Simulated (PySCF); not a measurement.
## Si$_{3}$N$_{2}$H$_{10}$: geometry relaxation

Si$_{3}$N$_{2}$H$_{10}$, SMILES [SiH3]N[SiH2]N[SiH3], computed with PBE0-D3(BJ)/def2-SVP geometry optimisation, gas phase (PySCF 2.14.0).

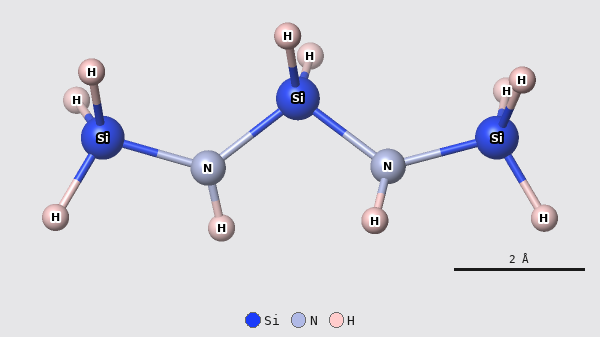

**Figure 1.** The input geometry (ball-and-stick view, seen on its broad side). Bond lengths as drawn: H–N 1.00 to 1.02 Å, H–Si 1.43 to 1.47 Å and N–Si 1.69 to 1.76 Å.

### Input
```
{"job": {"xc": "PBE0", "basis": "def2-SVP", "d3": "d3bj", "grid": 2, "kind": "geom", "shake": 0.01}, "charge": 0, "multiplicity": 1}
Si    -0.037854    -0.345854     0.461322
N     -1.297494     0.157701    -0.656955
Si    -2.959710    -0.358976    -0.670595
N      1.426782     0.401368    -0.151251
Si     2.943759     0.386561     0.598399
H     -0.039902    -1.780133     0.452460
H     -0.245287     0.196909     1.812832
H     -1.106374     1.050995    -1.113152
H     -2.929672    -1.810880    -0.608235
H     -3.691574     0.153690     0.502325
H     -3.516624     0.161126    -1.897604
H      1.412548     0.535463    -1.139126
H      3.746168     1.310824    -0.197390
H      3.530332    -0.943744     0.645249
H      2.753976     0.859580     1.976390
```

The first line tells a small driver script what to run in PySCF; the rest is the geometry in Å.

Launched with:
```bash
OMP_NUM_THREADS=1 python <driver script> task.json out
```

### What the program printed
```
step   0  E = -983.21136003  max force = 0.033887
step   1  E = -983.22204242  max force = 0.005555
step   2  E = -983.22282222  max force = 0.002142
step   3  E = -983.22424507  max force = 0.006611
step   4  E = -983.22502298  max force = 0.006989
step   5  E = -983.22577704  max force = 0.003309
step   6  E = -983.22604650  max force = 0.002192
step   7  E = -983.22618074  max force = 0.001483
step   8  E = -983.22626516  max force = 0.001333
step   9  E = -983.22631821  max force = 0.000499
step  10  E = -983.22636989  max force = 0.000648
step  11  E = -983.22641509  max force = 0.001139
step  12  E = -983.22644474  max force = 0.000802
step  13  E = -983.22647489  max force = 0.000535
step  14  E = -983.22651631  max force = 0.001101
step  15  E = -983.22656065  max force = 0.001525
step  16  E = -983.22659021  max force = 0.000967
step  17  E = -983.22659937  max force = 0.000223
optimisation converged
```

### Trajectory as extended XYZ (Å, eV, eV/Å), 15 of the 18 frames kept, from step=0 to step=17
```
15
Properties=species:S:1:pos:R:3:forces:R:3 step=0 energy=-26754.54386
Si   -0.0379   -0.3458    0.4613   -0.2020   1.7426  -1.1700
N    -1.2975    0.1577   -0.6570    0.4797   0.0281   0.1514
Si   -2.9597   -0.3590   -0.6706    1.0443   0.3936   0.4510
N     1.4268    0.4014   -0.1512   -1.6786  -0.4996   0.4569
Si    2.9438    0.3866    0.5984    0.2570   0.4167   0.2783
H    -0.0399   -1.7801    0.4525    0.0054  -1.2425   0.1845
H    -0.2453    0.1969    1.8128    0.0421  -0.0649   0.5581
H    -1.1064    1.0510   -1.1132   -0.0943  -0.0946   0.1932
H    -2.9297   -1.8109   -0.6082   -0.2167  -0.8113  -0.0135
H    -3.6916    0.1537    0.5023   -0.4439   0.1041   0.2730
H    -3.5166    0.1611   -1.8976   -0.6132   0.2259  -0.7843
H     1.4125    0.5355   -1.1391    0.0495   0.0371  -0.9568
H     3.7462    1.3108   -0.1974    0.6792   0.3376  -0.1893
H     3.5303   -0.9437    0.6452    0.5734  -0.7168   0.0595
H     2.7540    0.8596    1.9764    0.1181   0.1440   0.5080
15
Properties=species:S:1:pos:R:3:forces:R:3 step=1 energy=-26754.83454
Si   -0.0611   -0.3104    0.4470    0.0625   0.0686   0.1322
N    -1.3315    0.2001   -0.6282    0.0585   0.0460   0.0148
Si   -2.9884   -0.3437   -0.6882   -0.0538  -0.0459   0.0697
N     1.4328    0.3507   -0.1580   -0.2849   0.0127  -0.2857
Si    2.9973    0.4063    0.5876    0.2429   0.0280   0.2190
H    -0.0980   -1.7996    0.4951   -0.0790  -0.1234  -0.0390
H    -0.1992    0.1594    1.8657    0.0393   0.0246  -0.0600
H    -1.1739    1.1201   -1.0341   -0.0471   0.0587   0.0624
H    -3.0217   -1.8358   -0.6715    0.0442  -0.0070   0.0051
H    -3.8298    0.1333    0.4613    0.0493  -0.0025  -0.0329
H    -3.6229    0.1633   -1.9388    0.0316   0.0252  -0.0629
H     1.4517    0.4296   -1.1740    0.0283  -0.0886   0.0262
H     3.8907    1.3102   -0.1996   -0.0669   0.0307  -0.0149
H     3.6840   -0.9237    0.6635   -0.0081  -0.0225  -0.0035
H     2.8586    0.9147    1.9867   -0.0166  -0.0045  -0.0306
15
Properties=species:S:1:pos:R:3:forces:R:3 step=2 energy=-26754.85576
Si   -0.0566   -0.3160    0.4516    0.0109   0.0024  -0.0007
N    -1.3283    0.2193   -0.6059   -0.0007   0.0615   0.0054
Si   -2.9772   -0.3399   -0.6854   -0.0118  -0.0486  -0.0387
N     1.4274    0.3297   -0.1856   -0.0819  -0.0371  -0.0692
Si    2.9850    0.4061    0.5860    0.1102   0.0612   0.0526
H    -0.1269   -1.8106    0.4933   -0.0626  -0.0070  -0.0218
H    -0.1662    0.1620    1.8669    0.0642   0.0144  -0.0070
H    -1.1791    1.1530   -0.9839   -0.0287   0.0275   0.0741
H    -2.9815   -1.8327   -0.7067    0.0066  -0.0010   0.0075
H    -3.8253    0.1001    0.4698   -0.0014   0.0045  -0.0067
H    -3.5983    0.1951   -1.9341    0.0045  -0.0034  -0.0106
H     1.4508    0.3748   -1.2029    0.0251  -0.0846   0.0209
H     3.8702    1.3008   -0.2193   -0.0117   0.0150   0.0030
H     3.6751   -0.9199    0.7047   -0.0089   0.0028  -0.0038
H     2.8196    0.9527    1.9659   -0.0139  -0.0076  -0.0048
15
Properties=species:S:1:pos:R:3:forces:R:3 step=4 energy=-26754.91565
Si   -0.0611   -0.3663    0.5095   -0.0965  -0.0476  -0.1788
N    -1.3414    0.3164   -0.4446   -0.1163   0.0750   0.1403
Si   -2.9443   -0.3061   -0.7295    0.1333   0.0082  -0.1456
N     1.4252    0.1367   -0.2297    0.3594  -0.1252   0.2556
Si    2.9708    0.4435    0.5452   -0.3505   0.0073  -0.2259
H    -0.3405   -1.8450    0.5245    0.0564   0.1403   0.0026
H     0.0203    0.1143    1.9210    0.0237  -0.0005   0.0523
H    -1.2257    1.3115   -0.6309   -0.0088  -0.0369  -0.0044
H    -2.8328   -1.7740   -0.9809   -0.0460   0.0077   0.0046
H    -3.8948   -0.0986    0.4059   -0.0641   0.0091   0.0219
H    -3.4918    0.3938   -1.9347   -0.0434  -0.0556   0.0489
H     1.4641   -0.0236   -1.2336    0.0251   0.0040  -0.0250
H     3.7827    1.2602   -0.4053    0.0849  -0.0112   0.0339
H     3.7382   -0.7948    0.8966    0.0267   0.0245  -0.0168
H     2.7197    1.2063    1.8011    0.0162   0.0010   0.0361
15
Properties=species:S:1:pos:R:3:forces:R:3 step=5 energy=-26754.93616
Si   -0.0635   -0.3645    0.5150   -0.0523   0.0343  -0.0998
N    -1.3642    0.3704   -0.3735   -0.0386   0.0343   0.1702
Si   -2.9317   -0.2946   -0.7484    0.0445   0.0094  -0.0446
N     1.4416    0.0518   -0.2437    0.1600  -0.1340   0.0998
Si    2.9607    0.4528    0.5255   -0.1679   0.0081  -0.1010
H    -0.4103   -1.8212    0.5243    0.0600   0.0153  -0.0103
H     0.0972    0.1015    1.9270   -0.0333   0.0161  -0.0005
H    -1.2785    1.3791   -0.4839   -0.0155  -0.0143  -0.0406
H    -2.7635   -1.7402   -1.0802   -0.0075  -0.0010   0.0021
H    -3.9311   -0.1926    0.3633   -0.0066   0.0111   0.0024
H    -3.4875    0.4422   -1.9248   -0.0110  -0.0144   0.0035
H     1.5013   -0.1887   -1.2313    0.0113   0.0376   0.0080
H     3.7864    1.2235   -0.4524    0.0332  -0.0003   0.0125
H     3.7580   -0.7347    0.9704    0.0185  -0.0007  -0.0109
H     2.6736    1.2895    1.7271    0.0054  -0.0016   0.0092
15
Properties=species:S:1:pos:R:3:forces:R:3 step=6 energy=-26754.94350
Si   -0.0681   -0.3666    0.5244    0.0068   0.0536  -0.0177
N    -1.3787    0.3955   -0.3248   -0.0102   0.0116   0.1127
Si   -2.9237   -0.2841   -0.7595   -0.0173  -0.0052  -0.0063
N     1.4487   -0.0006   -0.2387    0.0161  -0.1090  -0.0150
Si    2.9552    0.4563    0.5088   -0.0019   0.0308   0.0105
H    -0.4297   -1.8158    0.5273    0.0192  -0.0333  -0.0170
H     0.1144    0.0953    1.9356   -0.0310   0.0178  -0.0187
H    -1.3078    1.4079   -0.4047   -0.0031  -0.0073  -0.0319
H    -2.7284   -1.7185   -1.1225    0.0098  -0.0015   0.0037
H    -3.9547   -0.2243    0.3278    0.0163   0.0101  -0.0043
H    -3.4704    0.4672   -1.9298    0.0049   0.0070  -0.0158
H     1.5164   -0.2736   -1.2174   -0.0098   0.0328   0.0104
H     3.7776    1.2107   -0.4858   -0.0040   0.0063  -0.0021
H     3.7807   -0.6989    0.9871    0.0051  -0.0085  -0.0052
H     2.6571    1.3237    1.6867   -0.0009  -0.0052  -0.0033
15
Properties=species:S:1:pos:R:3:forces:R:3 step=7 energy=-26754.94715
Si   -0.0706   -0.3834    0.5484    0.0174   0.0164   0.0150
N    -1.3881    0.4030   -0.2649   -0.0211   0.0171   0.0455
Si   -2.9145   -0.2662   -0.7734   -0.0197  -0.0176   0.0050
N     1.4495   -0.0587   -0.2271   -0.0370  -0.0735  -0.0449
Si    2.9476    0.4639    0.4863    0.0762   0.0390   0.0454
H    -0.4449   -1.8285    0.5443   -0.0018  -0.0309  -0.0110
H     0.1297    0.0806    1.9558   -0.0148   0.0123  -0.0151
H    -1.3215    1.4170   -0.3193    0.0123   0.0076  -0.0185
H    -2.7041   -1.6918   -1.1619    0.0094  -0.0032   0.0050
H    -3.9834   -0.2296    0.2774    0.0155   0.0078  -0.0041
H    -3.4224    0.5091   -1.9460    0.0113   0.0083  -0.0134
H     1.5158   -0.3576   -1.1980   -0.0193   0.0207   0.0029
H     3.7410    1.2158   -0.5345   -0.0178   0.0083  -0.0046
H     3.8156   -0.6525    0.9824   -0.0059  -0.0060  -0.0031
H     2.6389    1.3534    1.6451   -0.0047  -0.0063  -0.0041
15
Properties=species:S:1:pos:R:3:forces:R:3 step=8 energy=-26754.94945
Si   -0.0763   -0.4027    0.5763    0.0310   0.0071   0.0214
N    -1.3928    0.4116   -0.2094   -0.0303   0.0048  -0.0051
Si   -2.8984   -0.2483   -0.7855   -0.0152  -0.0017  -0.0050
N     1.4447   -0.1138   -0.2114   -0.0285  -0.0331  -0.0307
Si    2.9380    0.4696    0.4635    0.0686   0.0293   0.0345
H    -0.4680   -1.8438    0.5631   -0.0119  -0.0067  -0.0002
H     0.1389    0.0633    1.9796    0.0014  -0.0018  -0.0014
H    -1.3230    1.4262   -0.2477    0.0187  -0.0046  -0.0012
H    -2.6738   -1.6704   -1.1795    0.0039  -0.0010   0.0066
H    -4.0054   -0.2168    0.2242    0.0038   0.0031  -0.0022
H    -3.3581    0.5395   -1.9704    0.0048  -0.0006  -0.0077
H     1.5025   -0.4278   -1.1778   -0.0169   0.0061  -0.0056
H     3.6877    1.2325   -0.5824   -0.0163   0.0068  -0.0008
H     3.8515   -0.6109    0.9577   -0.0083  -0.0023  -0.0029
H     2.6212    1.3663    1.6143   -0.0047  -0.0055   0.0004
15
Properties=species:S:1:pos:R:3:forces:R:3 step=10 energy=-26754.95230
Si   -0.0780   -0.4275    0.6043   -0.0030   0.0051  -0.0240
N    -1.3896    0.4054   -0.1729   -0.0023  -0.0136  -0.0287
Si   -2.8867   -0.2321   -0.7936    0.0147   0.0066  -0.0016
N     1.4384   -0.1527   -0.1976    0.0181   0.0316   0.0263
Si    2.9299    0.4751    0.4488   -0.0333  -0.0152  -0.0166
H    -0.4852   -1.8654    0.5869   -0.0060   0.0175   0.0159
H     0.1476    0.0405    2.0043    0.0127  -0.0171   0.0113
H    -1.2907    1.4167   -0.2307    0.0012  -0.0030   0.0146
H    -2.6819   -1.6736   -1.1232   -0.0040   0.0011   0.0043
H    -4.0322   -0.1315    0.1660   -0.0107   0.0038  -0.0027
H    -3.2712    0.5216   -2.0276   -0.0048  -0.0098   0.0009
H     1.4729   -0.4427   -1.1723    0.0056  -0.0119  -0.0031
H     3.6066    1.3093   -0.5922    0.0064   0.0040   0.0051
H     3.9005   -0.5838    0.8742    0.0049   0.0036  -0.0067
H     2.6080    1.3150    1.6399    0.0004  -0.0027   0.0051
15
Properties=species:S:1:pos:R:3:forces:R:3 step=11 energy=-26754.95353
Si   -0.0770   -0.4321    0.6065   -0.0206   0.0048  -0.0309
N    -1.3849    0.3978   -0.1815    0.0217  -0.0130  -0.0225
Si   -2.8891   -0.2320   -0.7923    0.0141   0.0001   0.0040
N     1.4370   -0.1468   -0.1962    0.0250   0.0448   0.0307
Si    2.9308    0.4749    0.4528   -0.0586  -0.0252  -0.0241
H    -0.4857   -1.8695    0.5931    0.0016   0.0117   0.0133
H     0.1485    0.0327    2.0077    0.0063  -0.0129   0.0085
H    -1.2660    1.4049   -0.2673   -0.0137   0.0038   0.0174
H    -2.7116   -1.6909   -1.0533   -0.0035   0.0009   0.0024
H    -4.0425   -0.0633    0.1480   -0.0079   0.0069  -0.0030
H    -3.2446    0.4718   -2.0640   -0.0044  -0.0074   0.0014
H     1.4600   -0.4057   -1.1801    0.0151  -0.0191   0.0030
H     3.5772    1.3677   -0.5584    0.0128   0.0032   0.0043
H     3.9222   -0.5883    0.8131    0.0100   0.0036  -0.0084
H     2.6143    1.2533    1.6863    0.0021  -0.0022   0.0038
15
Properties=species:S:1:pos:R:3:forces:R:3 step=12 energy=-26754.95433
Si   -0.0780   -0.4308    0.6042   -0.0126   0.0079  -0.0120
N    -1.3820    0.3949   -0.1946    0.0321  -0.0122  -0.0164
Si   -2.8915   -0.2351   -0.7913   -0.0020   0.0002   0.0033
N     1.4362   -0.1356   -0.1943    0.0121   0.0381   0.0105
Si    2.9329    0.4737    0.4582   -0.0412  -0.0185  -0.0113
H    -0.4865   -1.8679    0.5948    0.0062   0.0022   0.0032
H     0.1448    0.0289    2.0079   -0.0020  -0.0031   0.0034
H    -1.2529    1.3990   -0.3002   -0.0203   0.0039   0.0189
H    -2.7338   -1.7057   -0.9917   -0.0006   0.0010   0.0020
H    -4.0486   -0.0110    0.1331   -0.0021   0.0071  -0.0021
H    -3.2306    0.4206   -2.0928   -0.0021  -0.0045  -0.0012
H     1.4542   -0.3731   -1.1838    0.0150  -0.0241   0.0046
H     3.5615    1.4117   -0.5230    0.0084   0.0027   0.0028
H     3.9377   -0.5944    0.7625    0.0078   0.0013  -0.0080
H     2.6252    1.1992    1.7255    0.0012  -0.0020   0.0023
15
Properties=species:S:1:pos:R:3:forces:R:3 step=13 energy=-26754.95515
Si   -0.0783   -0.4297    0.6016   -0.0028   0.0017   0.0113
N    -1.3803    0.3919   -0.2041    0.0275  -0.0056  -0.0135
Si   -2.8933   -0.2374   -0.7926   -0.0149  -0.0004   0.0049
N     1.4368   -0.1282   -0.1931   -0.0125   0.0245  -0.0139
Si    2.9331    0.4744    0.4626    0.0046  -0.0036   0.0058
H    -0.4852   -1.8667    0.5963    0.0078  -0.0089  -0.0091
H     0.1428    0.0253    2.0074   -0.0098   0.0093  -0.0047
H    -1.2476    1.3945   -0.3192   -0.0185   0.0062   0.0186
H    -2.7545   -1.7163   -0.9352    0.0023  -0.0004   0.0020
H    -4.0553    0.0398    0.1114    0.0048   0.0057  -0.0006
H    -3.2148    0.3712   -2.1212    0.0024  -0.0018  -0.0043
H     1.4548   -0.3561   -1.1850    0.0090  -0.0255   0.0069
H     3.5445    1.4560   -0.4872   -0.0007   0.0031   0.0021
H     3.9542   -0.5923    0.7132    0.0017  -0.0022  -0.0053
H     2.6316    1.1480    1.7596   -0.0009  -0.0022  -0.0001
15
Properties=species:S:1:pos:R:3:forces:R:3 step=15 energy=-26754.95749
Si   -0.0803   -0.4309    0.6014    0.0218  -0.0149   0.0446
N    -1.3812    0.3891   -0.2063   -0.0126   0.0102  -0.0097
Si   -2.8897   -0.2391   -0.8075   -0.0165   0.0032   0.0035
N     1.4404   -0.1324   -0.1850   -0.0442  -0.0119  -0.0443
Si    2.9291    0.4853    0.4667    0.0784   0.0236   0.0287
H    -0.4825   -1.8684    0.5961    0.0033  -0.0157  -0.0242
H     0.1340    0.0214    2.0091   -0.0122   0.0245  -0.0135
H    -1.2576    1.3947   -0.3064    0.0018   0.0032   0.0099
H    -2.7954   -1.7276   -0.8044    0.0021  -0.0037  -0.0005
H    -4.0726    0.1677    0.0169    0.0112  -0.0005   0.0038
H    -3.1450    0.2450   -2.2006    0.0071  -0.0013  -0.0066
H     1.4683   -0.3796   -1.1724   -0.0079  -0.0130   0.0052
H     3.4753    1.5775   -0.4002   -0.0174   0.0035   0.0031
H     4.0042   -0.5518    0.5791   -0.0129  -0.0082   0.0021
H     2.6417    1.0237    1.8280   -0.0021   0.0011  -0.0020
15
Properties=species:S:1:pos:R:3:forces:R:3 step=16 energy=-26754.95829
Si   -0.0809   -0.4338    0.6051    0.0162  -0.0126   0.0270
N    -1.3835    0.3901   -0.1966   -0.0199   0.0073  -0.0059
Si   -2.8845   -0.2378   -0.8165   -0.0040   0.0042   0.0014
N     1.4418   -0.1442   -0.1809   -0.0253  -0.0114  -0.0239
Si    2.9260    0.4923    0.4650    0.0497   0.0148   0.0149
H    -0.4823   -1.8718    0.5938    0.0003  -0.0067  -0.0139
H     0.1307    0.0242    2.0109   -0.0048   0.0145  -0.0075
H    -1.2680    1.3985   -0.2770    0.0071   0.0004   0.0035
H    -2.8004   -1.7266   -0.7827    0.0005  -0.0023  -0.0014
H    -4.0760    0.1968   -0.0197    0.0050  -0.0021   0.0027
H    -3.1132    0.2181   -2.2241    0.0038  -0.0019  -0.0035
H     1.4749   -0.4136   -1.1623   -0.0066  -0.0037   0.0017
H     3.4450    1.6115   -0.3842   -0.0118   0.0023   0.0030
H     4.0179   -0.5299    0.5454   -0.0091  -0.0048   0.0029
H     2.6412    1.0005    1.8382   -0.0013   0.0019  -0.0011
15
Properties=species:S:1:pos:R:3:forces:R:3 step=17 energy=-26754.95854
Si   -0.0810   -0.4368    0.6092    0.0040  -0.0055   0.0057
N    -1.3851    0.3908   -0.1874   -0.0111   0.0013  -0.0024
Si   -2.8803   -0.2361   -0.8214    0.0028   0.0030   0.0001
N     1.4421   -0.1538   -0.1786   -0.0045  -0.0014  -0.0024
Si    2.9237    0.4962    0.4626    0.0115   0.0018   0.0007
H    -0.4836   -1.8746    0.5934   -0.0003  -0.0001  -0.0024
H     0.1308    0.0266    2.0129   -0.0003   0.0034  -0.0014
H    -1.2724    1.4004   -0.2565    0.0047  -0.0004   0.0003
H    -2.7961   -1.7250   -0.7894    0.0004  -0.0006  -0.0006
H    -4.0769    0.1978   -0.0321   -0.0003  -0.0016   0.0002
H    -3.0982    0.2204   -2.2307    0.0004  -0.0012  -0.0007
H     1.4763   -0.4353   -1.1564   -0.0017  -0.0001  -0.0003
H     3.4311    1.6189   -0.3886   -0.0028   0.0011   0.0016
H     4.0208   -0.5201    0.5423   -0.0020  -0.0004   0.0016
H     2.6374    1.0051    1.8353   -0.0009   0.0007  -0.0001
```

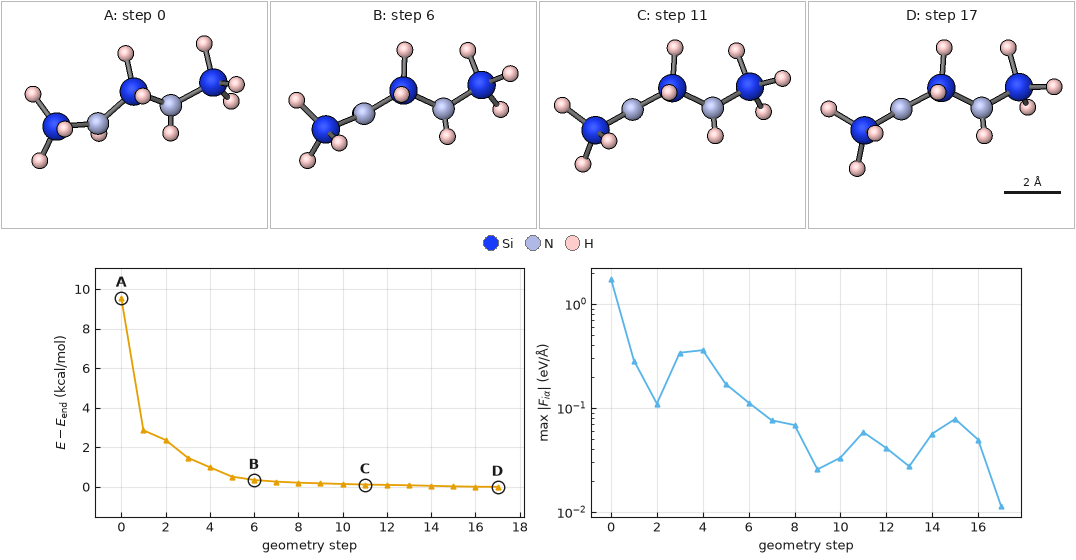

**Figure 2.** Frames of the relaxation (ball-and-stick view, seen at a tilt) above the curves, on which the letters mark them (steps are counted from 0).

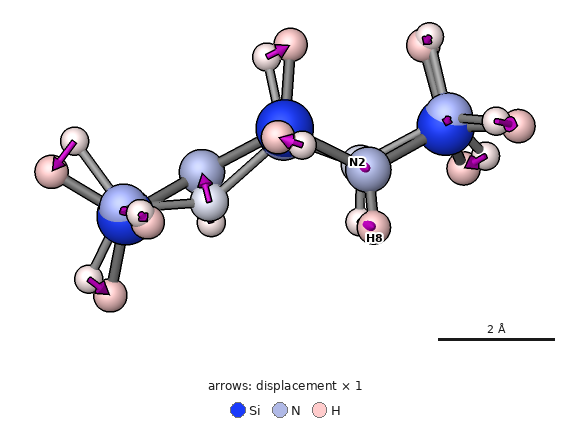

**Figure 3.** Start (faint) and end (solid) with the displacements as pink arrows, at true length (ball-and-stick view, seen at a tilt). The two geometries are laid on each other by the best rigid fit. The largest move after the best rigid fit is that of H12, 0.97 Å. Largest moves by element: H 0.97 Å, N 0.56 Å, Si 0.19 Å. Among the contacts that change: Si1–H6 1.434 → 1.493 Å, Si3–H11 1.444 → 1.497 Å, N4–Si5 1.692 → 1.740 Å, Si5–H14 1.455 → 1.498 Å. Among the angles that change: N2–Si1–N4 104.7° → 111.9°, N4–Si5–H13 104.2° → 111.0°, N2–Si3–H11 105.5° → 111.0°. After 17 geometry steps the energy has fallen by 9.56 kcal/mol. Largest force component: 1.7 eV/Å at the start, 0.011 eV/Å at the end. (Atoms are counted from 1 in the order of the input.)

### Key numbers

| quantity | value |
| --- | --- |
| outcome | converged |
| total energy | −983.226599 hartree |
| dipole moment | 1.07 D |
| point group | C2 |
| hardware | 1 CPU thread, shared host |
| wall time | 2.9 min |
| peak memory | 0.7 GiB |

Hardware used: one thread of Arm Neoverse V1. The machine was shared with other jobs.
